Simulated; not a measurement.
# Sn4SeS3: a closer look at a trial structure, part 2 of 2

This session takes a relaxed cell of Sn4SeS3 and sets out to compute bands, density of states and charges, tighten the relaxation and test it by its phonons.

DFT PBE, scalar-relativistic, plane waves, PAW. Earlier steps stand in the parts before.

### Step 4. Tight relaxation for the response runs, on the response runs' mesh and smearing

Contents of input.yaml:

```yaml
crystal:
  lattice:
    - [4.3212155087, 0.0, 0.0380018588]
    - [0.0, 4.1298597919, 0.0]
    - [-0.5623891195, 0.0, 11.7331489672]
  atoms:
    - { symbol: Sn, position: [0.9844701571, 0.5, 0.0031014136] }
    - { symbol: Sn, position: [0.3146690385, 0.0, 0.7548936999] }
    - { symbol: Sn, position: [0.3577833564, 0.5, 0.4935559566] }
    - { symbol: Sn, position: [0.7799886695, 0.0, 0.2429227542] }
    - { symbol: Se, position: [0.8920818598, 0.0, 0.4768606308] }
    - { symbol: S, position: [0.3771813896, 0.5, 0.2700743855] }
    - { symbol: S, position: [0.3943142965, 0.0, 0.9780738378] }
    - { symbol: S, position: [0.8995112326, 0.5, 0.7805173214] }
basis:
  ecutwfc: 420
kpoints:
  mp_grid: { grid: [8, 10, 4] }
hamiltonian:
  xc: pbe
scf:
  occupations: { method: fixed }
output:
  forces: true
  stress: true
  eigenvalues: true
  write_density: true
  write_potential: true
  elf: true
  volumetric_format: npy
relax:
  adjacent_minimum: "off"
  f_tol: 0.001
  max_steps: 60
  cell: { stress_tol: 0.01 }
```

Launch:

```console
$ dft run input.yaml --threads 4 --pin off --max-ram 8192MiB --backend cpu --events-out ev --progress --plain --runs-dir out
```

Output, shortened:

```text
Warning: RAYON_NUM_THREADS=4 ignored (pool sized by the plan → 4); use --threads N
[...]
Pseudopotentials: kind: paw
Pseudopotential: Sn, paw, valence charge 14, recommended cutoff 420 eV (normal), Sn.paw
Pseudopotential: Se, paw, valence charge 16, recommended cutoff 420 eV (normal), Se.paw
Pseudopotential: S, paw, valence charge 6, recommended cutoff 420 eV (normal), S.paw
Functional definition: PBE
[...]
Crystal: 8 atoms, lattice volume = 209.478 Å³
Basis set: ecut = 420 eV, 4061 PW (Γ), exchange–correlation on 60×60×160 points (8 copies of the dense FFT grid, shifted against one another)
Bands: 54, of which v1, the nominal top of the filled ones, is band 45 counted from 1 (44 counted from 0)
Symmetry: 2 space group operations
Space group: Pm (ITA 6), of the structure as read, at distance tolerance 5.9e-5 Å
k-points: 108 of 320 (time reversal used)
[...]
  F+E_penalty+E_count = -32275.59436564 eV   max|allowed force component| = 2.533e-4 eV/Å   (the final SCF, on the basis selected at the relaxed cell)
  cell:  # Å, volume = 209.4755 Å³
    - [4.321197399344136, 2.1699439908293413e-20, 0.03803895286840434]
    - [2.1109817081891422e-20, 4.129669651571313, -4.221963416374213e-20]
    - [-0.5622898700455883, -1.2282285936685524e-19, 11.733584115742048]
  atoms:
    - { symbol: Sn, position: [0.984440027612484, 0.5, 0.0031085602057371138] }
    - { symbol: Sn, position: [0.3146883737225168, 1.5347254244335786e-34, 0.7548798709968457] }
    - { symbol: Sn, position: [0.35780163371697504, 0.5, 0.4935755486206996] }
    - { symbol: Sn, position: [0.7799850907802424, -2.222342599890584e-33, 0.24290970293608333] }
    - { symbol: Se, position: [0.8921296350353455, -2.6180610181513987e-34, 0.4768383999815452] }
    - { symbol: S, position: [0.37714891976749215, 0.5, 0.2700871624167] }
    - { symbol: S, position: [0.39428987213407274, -3.6111186457260672e-34, 0.978064553611642] }
    - { symbol: S, position: [0.8995164472308715, 0.5, 0.7805362010307463] }
```

Wall time 3 min (4 threads of Arm Neoverse V1, shared host); peak memory 1.2 GiB.

The steps of the relaxation:

| step | E - E(step 1) (eV/cell) | largest force component (eV/Å) | pressure (GPa) | volume (Å³) |
| --- | --- | --- | --- | --- |
| 1 | 0.0000 | 0.0013 | 0.00 | 209.48 |
| 2 | 0.0000 | 0.0017 | 0.00 | 209.47 |
| 3 | 0.0000 | 0.0003 | 0.00 | 209.48 |
| 4 | 0.0000 | 0.0003 | 0.00 | 209.48 |

Step 1 is the start. Step 4 repeats the geometry before it on a plane-wave basis chosen anew for that cell, so its energy need not be comparable with the rows above. Step 2 was tried and not accepted.

|  | before | after | change |
| --- | --- | --- | --- |
| a (Å) | 4.321 | 4.321 | 0.0 % |
| b (Å) | 4.130 | 4.130 | 0.0 % |
| c (Å) | 11.747 | 11.747 | 0.0 % |
| volume (Å³/atom) | 26.18 | 26.18 | 0.0 % |
| shortest distance (Å) | 2.626 | 2.626 | 0.0 % |
| space group (0.01 Å) | Pm | Pm | same |

Forces and stress were held to the start's 2 operations: a distortion of lower symmetry was not tested.

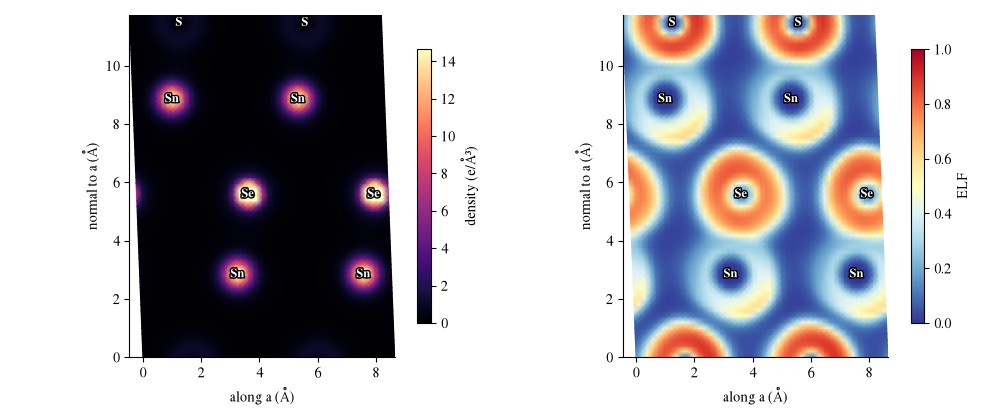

Density (left) and ELF (right) in a lattice plane of the grid's cell (edges 4.32 and 11.75 Å, at 0.000 of the third edge), which holds Sn and Se and S. Only atoms in the plane are labelled; the density scale stops at 14.65 e/Å³. Both are smooth fields of the valence electrons: close to the nuclei they are not physical.

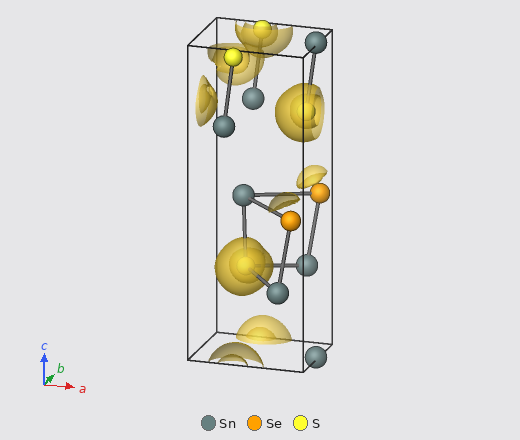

Surface of ELF = 0.81, drawn in one cell.

Maxima of ELF outside the ion cores: 0.90 beside S, off the lines to its neighbours, 0.9 Å from S; 0.87 in the shell around S, 0.8 Å from S; 0.83 in the shell around Se, 0.8 Å from Se.

### Step 5. A run with other settings

Contents of input.yaml:

```yaml
crystal:
  lattice:
    - [4.3211973993, 0.0, 0.0380389529]
    - [0.0, 4.1296696516, 0.0]
    - [-0.56228987, 0.0, 11.7335841157]
  atoms:
    - { symbol: Sn, position: [0.9844400276, 0.5, 0.0031085602] }
    - { symbol: Sn, position: [0.3146883737, 0.0, 0.754879871] }
    - { symbol: Sn, position: [0.3578016337, 0.5, 0.4935755486] }
    - { symbol: Sn, position: [0.7799850908, 0.0, 0.2429097029] }
    - { symbol: Se, position: [0.892129635, 0.0, 0.4768384] }
    - { symbol: S, position: [0.3771489198, 0.5, 0.2700871624] }
    - { symbol: S, position: [0.3942898721, 0.0, 0.9780645536] }
    - { symbol: S, position: [0.8995164472, 0.5, 0.780536201] }
basis:
  ecutwfc: 420
kpoints:
  mp_grid: { grid: [8, 10, 4] }
hamiltonian:
  xc: pbe
scf:
  occupations: { method: fixed }
  max_iter: 2
output:
  forces: true
  eigenvalues: true
  stress: true
```

Launch:

```console
$ dft run input.yaml --threads 4 --pin off --max-ram 8192MiB --backend cpu --events-out ev --progress --plain --runs-dir out
```

Output:

```text
Warning: RAYON_NUM_THREADS=4 ignored (pool sized by the plan → 4); use --threads N
[... 10 set-up lines as earlier in the session ...]
Crystal: 8 atoms, lattice volume = 209.476 Å³
Basis set: ecut = 420 eV, 4061 PW (Γ), exchange–correlation on 60×60×160 points (8 copies of the dense FFT grid, shifted against one another)
Bands: 54, of which v1, the nominal top of the filled ones, is band 45 counted from 1 (44 counted from 0)
[... 2 set-up lines as earlier in the session ...]
k-points: 108 of 320 (time reversal used)
[... 10 set-up lines as earlier in the session ...]
SCF iter   1: F=—  HF=-32275.593966 eV  |F-HF|=—  |Δ(HF+E_count)|=         —  Δρ=1.29e-3  dr2=7.28e-3  ethr=1.77e-3  ⟨swp⟩=9.8  Hψ=58950  notcnv=0
preconditioner: auto → Resta (q_TF=auto, 2.370 Å⁻¹)  ε∞=3.0  [insulator: Δε(μ)=0.629 eV  Ē_g=16.243 eV  n_scr=52 (ndim 8)  ℏωp=22.9 eV  f_vac=0.000  ε∞_Penn≈3.0]
SCF iter   2: F=—  HF=-32275.593895 eV  |F-HF|=—  |Δ(HF+E_count)|=   7.11e-5  Δρ=6.89e-4  dr2=1.37e-3  ethr=8.09e-6  ⟨swp⟩=5.4  Hψ=30957  notcnv=0
Error: did not converge after 2 iterations: dr2 = 1.37e-3 (threshold 1.00e-7), under the density mixer `msr1`, which `scf.mixing.algorithm: auto` chose by the deck's other keys (type `scf.mixing.algorithm: msr1` to keep it); at k-index 66, counted from 0 in this SCF's own list of k-points, the highest band that the last eigensolve's fill by count filled, 7.771993 eV, and the lowest that it left empty, 8.712288 eV, lay 9.403e-1 eV apart, the closest at any k-point: where those lie closer than the levels still move from one iteration to the next, and no symmetry of the run holds them equal, such a fill need not settle, and opposed starting moments at zero total moment, or else a narrow smearing, may settle it (`scf.occupations.method`, Limitations, in the input reference); raise `scf.max_iter`, which need not help a stalled SCF, or adjust the mixing (`scf.mixing`) or, under a smearing, its width (`scf.occupations.width`, in either direction: another width is another result); this SCF holds its density and magnetisation to the symmetry operations that it keeps, and cannot end on a state that breaks one of them: if the state sought breaks one, re-run with `crystal.symmetry.detect: false`, without `crystal.symmetry.time_reversal: true`, on a non-collinear deck whose state breaks time reversal, with `crystal.symmetry.time_reversal: false` beside it (there exact exchange or a DFT+U term alone can polarise the run; a magnetic state wants starting moments), where the deck allows it (that run may end on another state, and need not converge either); this run sums exchange and correlation on more points than the dense box has (`basis.xc_grid`), where a deck that converges on the dense box may not converge: try another level (where the key is left out runs that use forces, runs that use the stress, dielectric runs by a finite field, finite-displacement phonons, runs of phonons.displacement_patterns under a GGA or a meta-GGA, phonons by method: dfpt, dielectric runs by the response, runs on support functions, runs on PAW files under a meta-GGA or a hybrid on one, runs at kind: all_electron or under a hybrid on a GGA, runs under a text's formulas of a gradient, and runs on PAW files that evaluate rPW86 or Becke's exchange or LYP's correlation can take a finer level, which can go by the root key accuracy; a number is taken as typed), or, where it is served, `1`, the dense box, on which forces and the stress change with where the atoms sit on the grid; a lower level also moves a field's Born charges, by the response (dielectric, § Limitations, in the input reference) or by a finite field; under a meta-GGA, try another mixer (`scf.mixing.algorithm: anderson` or `broyden`); mind that the stability of the state on which such a run converges can go unchecked at the default of `scf.lower_state_search`; see `basis.xc_grid`, Limitations — the other mixer that `auto` picks from is left to try (`scf.mixing.algorithm: broyden`); it can need more iterations, either can converge an SCF that the other leaves open, and the two can end on different states; the input reference at `scf.mixing.algorithm` says more, and from which start to try it
```

Run time: 27 s. Hardware: 4 threads of Arm Neoverse V1, shared host; peak memory 1.1 GiB.

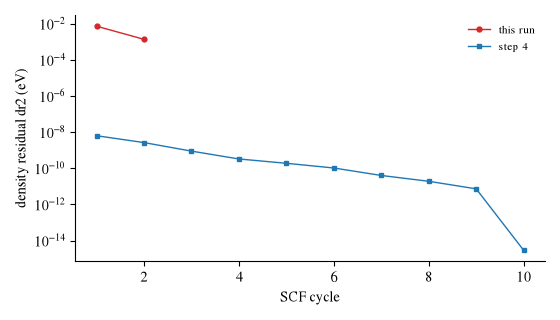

Convergence of the two runs.

### Step 6. Diagnosis

The SCF did not converge in 2 cycles. The density residual dr2 fell from 0.00728 to 0.00137 eV (threshold 1.0e-7) and was still falling. Its last energy is not a result.

In the input, scf.max_iter is 2. The cap on SCF cycles is too low for this system: the loop was cut off before the input and output densities agreed.

Remedy: delete scf.max_iter (the default then holds).

### Step 7. Phonon dispersion

Contents of input.yaml:

```yaml
crystal:
  lattice:
    - [4.3211973993, 0.0, 0.0380389529]
    - [0.0, 4.1296696516, 0.0]
    - [-0.56228987, 0.0, 11.7335841157]
  atoms:
    - { symbol: Sn, position: [0.9844400276, 0.5, 0.0031085602] }
    - { symbol: Sn, position: [0.3146883737, 0.0, 0.754879871] }
    - { symbol: Sn, position: [0.3578016337, 0.5, 0.4935755486] }
    - { symbol: Sn, position: [0.7799850908, 0.0, 0.2429097029] }
    - { symbol: Se, position: [0.892129635, 0.0, 0.4768384] }
    - { symbol: S, position: [0.3771489198, 0.5, 0.2700871624] }
    - { symbol: S, position: [0.3942898721, 0.0, 0.9780645536] }
    - { symbol: S, position: [0.8995164472, 0.5, 0.780536201] }
basis:
  ecutwfc: 420
kpoints:
  mp_grid: { grid: [8, 10, 4] }
hamiltonian:
  xc: pbe
scf:
  occupations: { method: fixed }
output:
  eigenvalues: true
phonons:
  method: dfpt
  dielectric: true
  rigid_motions: translations
  eigenvectors: true
  qmesh: [2, 2, 1]
  temperatures: { t_max: 1000, t_step: 100 }
  qpath:
    path:
      - [0.0, 0.0, 0.0]
      - [0.0, 0.5, 0.0]
      - [0.0, 0.5, 0.5]
      - [0.0, 0.0, 0.5]
      - [0.0, 0.0, 0.0]
      - [-0.5, 0.0, 0.5]
      - [-0.5, 0.5, 0.5]
      - [0.0, 0.5, 0.0]
      - [-0.5, 0.5, 0.0]
      - [-0.5, 0.0, 0.0]
      - [0.0, 0.0, 0.0]
    npoints: 8
```

Launch:

```console
$ dft run input.yaml --threads 4 --pin off --max-ram 8192MiB --backend cpu --events-out ev --progress --plain --runs-dir out
```

Output:

```text
Warning: phonons: the dynamical matrix that this run interpolates holds no multipole term above the dipole-dipole one, and a site of this crystal is no centre of inversion, so its interpolated transverse optical and acoustic branches and sound speeds can stay off near Gamma, and the density of states and the thermodynamics with them. What a run solves at a wave vector of phonons.qpoints, Gamma apart, where the deck admits one, is free of this, and under fd what a larger phonons.supercell samples
Warning: RAYON_NUM_THREADS=4 ignored (pool sized by the plan → 4); use --threads N
[... 10 set-up lines as earlier in the session ...]
Crystal: 8 atoms, lattice volume = 209.476 Å³
Basis set: ecut = 420 eV, 4061 PW (Γ), exchange–correlation on 60×60×160 points (8 copies of the dense FFT grid, shifted against one another)
Bands: 54, of which v1, the nominal top of the filled ones, is band 45 counted from 1 (44 counted from 0)
[... 1 set-up line as earlier in the session ...]
k-points: 164 of 320 (irreducible under 1 space group operation, time reversal used)
[... 10 set-up lines as earlier in the session ...]
SCF iter   1: F=—  HF=-32275.597120 eV  |F-HF|=—  |Δ(HF+E_count)|=         —  Δρ=1.36e-3  dr2=8.22e-3  ethr=1.77e-3  ⟨swp⟩=4.9  Hψ=29440  notcnv=0  defer=1054
preconditioner: auto → Resta (q_TF=auto, 2.370 Å⁻¹)  ε∞=3.0  [insulator: Δε(μ)=0.629 eV  Ē_g=16.246 eV  n_scr=52 (ndim 8)  ℏωp=22.9 eV  f_vac=0.000  ε∞_Penn≈3.0]
SCF iter   2: F=—  HF=-32275.594028 eV  |F-HF|=—  |Δ(HF+E_count)|=   3.09e-3  Δρ=7.53e-4  dr2=1.67e-3  ethr=9.14e-6  ⟨swp⟩=3.0  Hψ=17535  notcnv=0  defer=1148
SCF iter   3: F=—  HF=-32275.594160 eV  |F-HF|=—  |Δ(HF+E_count)|=   1.32e-4  Δρ=3.97e-4  dr2=4.28e-4  ethr=1.85e-6  ⟨swp⟩=2.0  Hψ=16086  notcnv=0  defer=1148
SCF iter   4: F=—  HF=-32275.594350 eV  |F-HF|=—  |Δ(HF+E_count)|=   1.90e-4  Δρ=1.67e-4  dr2=1.07e-4  ethr=4.75e-7  ⟨swp⟩=2.2  Hψ=12023  notcnv=0  defer=1074
SCF iter   5: F=—  HF=-32275.594364 eV  |F-HF|=—  |Δ(HF+E_count)|=   1.45e-5  Δρ=5.90e-5  dr2=8.16e-6  ethr=1.19e-7  ⟨swp⟩=2.0  Hψ=10194  notcnv=0  defer=652
SCF iter   6: F=—  HF=-32275.594366 eV  |F-HF|=—  |Δ(HF+E_count)|=   1.27e-6  Δρ=1.64e-5  dr2=1.30e-6  ethr=9.06e-9  ⟨swp⟩=2.0  Hψ=14952  notcnv=0  defer=511
SCF iter   7: F=—  HF=-32275.594366 eV  |F-HF|=—  |Δ(HF+E_count)|=   1.05e-8  Δρ=7.09e-6  dr2=1.27e-7  ethr=1.44e-9  ⟨swp⟩=2.0  Hψ=15768  notcnv=0  defer=511
SCF iter   8: F=—  HF=-32275.594366 eV  |F-HF|=—  |Δ(HF+E_count)|=   9.76e-8  Δρ=2.51e-6  dr2=2.28e-8  ethr=1.41e-10  ⟨swp⟩=2.0  Hψ=15446  notcnv=0  defer=511
SCF iter   9: F=—  HF=-32275.594366 eV  |F-HF|=—  |Δ(HF+E_count)|=   7.01e-9  Δρ=6.19e-7  dr2=9.25e-10  ethr=2.53e-11  ⟨swp⟩=2.0  Hψ=11366  notcnv=0  defer=511
SCF iter  10: F=—  HF=-32275.594366 eV  |F-HF|=—  |Δ(HF+E_count)|=  9.50e-10  Δρ=2.11e-7  dr2=1.61e-10  ethr=1.03e-12  ⟨swp⟩=2.0  Hψ=11668  notcnv=0  defer=511
SCF iter  11: F=-32275.594366 eV  HF=-32275.594366 eV  |F-HF|=3.64e-11  |Δ(HF+E_count)|=  3.27e-11  Δρ=9.95e-8  dr2=4.38e-11  ethr=1.00e-12  ⟨swp⟩=14.2  Hψ=58369  notcnv=0
SCF 1 converged in 11 iterations: F = -32275.594366 eV  dr2 = 4.38e-11
NSCF: frozen V_eff on 2 k-points
DFPT response loops at Γ: preconditioner auto → Resta (q_TF=auto, 2.370 Å⁻¹)  ε∞=9.9 (no band partly filled); β = 1.00, the filter's whole step (`scf.mixing.beta` (0.50) is not read by the response loops at its default; to damp them type it under 1.00, their step now; it binds the ground state too); Broyden in place of MSR1
the response loops of the zone centre start from zero, take more passes and end by a threshold: the memory limit or budget leaves too little room for the subspace of the ground state's own states beside the solves, or none could be made (phonons.method)
```

Run time: 46 min. Hardware: 4 threads of Arm Neoverse V1, shared host.

Time ran out before the run ended; nothing from it is used below.

### Step 8. Phonons at the zone centre

input.yaml, as its differences from that of step 7:

```diff
@@ -29,17 +29 @@
   eigenvectors: true
-  qmesh: [2, 2, 1]
-  temperatures: { t_max: 1000, t_step: 100 }
-  qpath:
-    path:
-      - [0.0, 0.0, 0.0]
-      - [0.0, 0.5, 0.0]
-      - [0.0, 0.5, 0.5]
-      - [0.0, 0.0, 0.5]
-      - [0.0, 0.0, 0.0]
-      - [-0.5, 0.0, 0.5]
-      - [-0.5, 0.5, 0.5]
-      - [0.0, 0.5, 0.0]
-      - [-0.5, 0.5, 0.0]
-      - [-0.5, 0.0, 0.0]
-      - [0.0, 0.0, 0.0]
-    npoints: 8
```

Launch:

```console
$ dft run input.yaml --threads 4 --pin off --max-ram 8192MiB --backend cpu --events-out ev --progress --plain --runs-dir out
```

Output:

```text
Warning: RAYON_NUM_THREADS=4 ignored (pool sized by the plan → 4); use --threads N
[... 10 set-up lines as earlier in the session ...]
Crystal: 8 atoms, lattice volume = 209.476 Å³
Basis set: ecut = 420 eV, 4061 PW (Γ), exchange–correlation on 60×60×160 points (8 copies of the dense FFT grid, shifted against one another)
Bands: 54, of which v1, the nominal top of the filled ones, is band 45 counted from 1 (44 counted from 0)
[... 1 set-up line as earlier in the session ...]
k-points: 164 of 320 (irreducible under 1 space group operation, time reversal used)
[... 10 set-up lines as earlier in the session ...]
SCF iter   1: F=—  HF=-32275.597120 eV  |F-HF|=—  |Δ(HF+E_count)|=         —  Δρ=1.36e-3  dr2=8.22e-3  ethr=1.77e-3  ⟨swp⟩=4.9  Hψ=29440  notcnv=0  defer=1054
preconditioner: auto → Resta (q_TF=auto, 2.370 Å⁻¹)  ε∞=3.0  [insulator: Δε(μ)=0.629 eV  Ē_g=16.246 eV  n_scr=52 (ndim 8)  ℏωp=22.9 eV  f_vac=0.000  ε∞_Penn≈3.0]
SCF iter   2: F=—  HF=-32275.594028 eV  |F-HF|=—  |Δ(HF+E_count)|=   3.09e-3  Δρ=7.53e-4  dr2=1.67e-3  ethr=9.14e-6  ⟨swp⟩=3.0  Hψ=17535  notcnv=0  defer=1148
SCF iter   3: F=—  HF=-32275.594160 eV  |F-HF|=—  |Δ(HF+E_count)|=   1.32e-4  Δρ=3.97e-4  dr2=4.28e-4  ethr=1.85e-6  ⟨swp⟩=2.0  Hψ=16086  notcnv=0  defer=1148
SCF iter   4: F=—  HF=-32275.594350 eV  |F-HF|=—  |Δ(HF+E_count)|=   1.90e-4  Δρ=1.67e-4  dr2=1.07e-4  ethr=4.75e-7  ⟨swp⟩=2.2  Hψ=12023  notcnv=0  defer=1074
SCF iter   5: F=—  HF=-32275.594364 eV  |F-HF|=—  |Δ(HF+E_count)|=   1.45e-5  Δρ=5.90e-5  dr2=8.16e-6  ethr=1.19e-7  ⟨swp⟩=2.0  Hψ=10194  notcnv=0  defer=652
SCF iter   6: F=—  HF=-32275.594366 eV  |F-HF|=—  |Δ(HF+E_count)|=   1.27e-6  Δρ=1.64e-5  dr2=1.30e-6  ethr=9.06e-9  ⟨swp⟩=2.0  Hψ=14952  notcnv=0  defer=511
SCF iter   7: F=—  HF=-32275.594366 eV  |F-HF|=—  |Δ(HF+E_count)|=   1.05e-8  Δρ=7.09e-6  dr2=1.27e-7  ethr=1.44e-9  ⟨swp⟩=2.0  Hψ=15768  notcnv=0  defer=511
SCF iter   8: F=—  HF=-32275.594366 eV  |F-HF|=—  |Δ(HF+E_count)|=   9.76e-8  Δρ=2.51e-6  dr2=2.28e-8  ethr=1.41e-10  ⟨swp⟩=2.0  Hψ=15446  notcnv=0  defer=511
SCF iter   9: F=—  HF=-32275.594366 eV  |F-HF|=—  |Δ(HF+E_count)|=   7.01e-9  Δρ=6.19e-7  dr2=9.25e-10  ethr=2.53e-11  ⟨swp⟩=2.0  Hψ=11366  notcnv=0  defer=511
SCF iter  10: F=—  HF=-32275.594366 eV  |F-HF|=—  |Δ(HF+E_count)|=  9.50e-10  Δρ=2.11e-7  dr2=1.61e-10  ethr=1.03e-12  ⟨swp⟩=2.0  Hψ=11668  notcnv=0  defer=511
SCF iter  11: F=-32275.594366 eV  HF=-32275.594366 eV  |F-HF|=3.64e-11  |Δ(HF+E_count)|=  3.27e-11  Δρ=9.95e-8  dr2=4.38e-11  ethr=1.00e-12  ⟨swp⟩=14.2  Hψ=58369  notcnv=0
SCF 1 converged in 11 iterations: F = -32275.594366 eV  dr2 = 4.38e-11
NSCF: frozen V_eff on 2 k-points
DFPT response loops at Γ: preconditioner auto → Resta (q_TF=auto, 2.370 Å⁻¹)  ε∞=9.9 (no band partly filled); β = 1.00, the filter's whole step (`scf.mixing.beta` (0.50) is not read by the response loops at its default; to damp them type it under 1.00, their step now; it binds the ground state too); Broyden in place of MSR1
the response loops of the zone centre start from zero, take more passes and end by a threshold: the memory limit or budget leaves too little room for the subspace of the ground state's own states beside the solves, or none could be made (phonons.method)
```

It took 16 min on 4 threads of Arm Neoverse V1, shared host.

The run hit its time limit, so its numbers aren't used.

### Step 9. Results

What follows sums up all 2 parts.

| quantity | value |
| --- | --- |
| gap | 0.57 eV, indirect on the path |
| Bader charges | Sn +0.89 to +0.97, Se -0.85, S -0.98 to -0.97 e |

In words: The gap is 0.57 eV, with the valence top between Y2 and Γ and the conduction bottom at Γ on the path. Of the projected weight, the top eV of the valence band is S 3p (41 %) and Sn 5s (22 %), and the lowest eV of the conduction band Sn 5p (71 %). By Bader's charges (1.0 e at most) the bonding is polar. Layers here are held mostly by dispersion, which this level lacks, so their spacing and the stiffness across them are unreliable there.

Spin-orbit coupling is left out, though the cell holds Sn; it can move the gap.
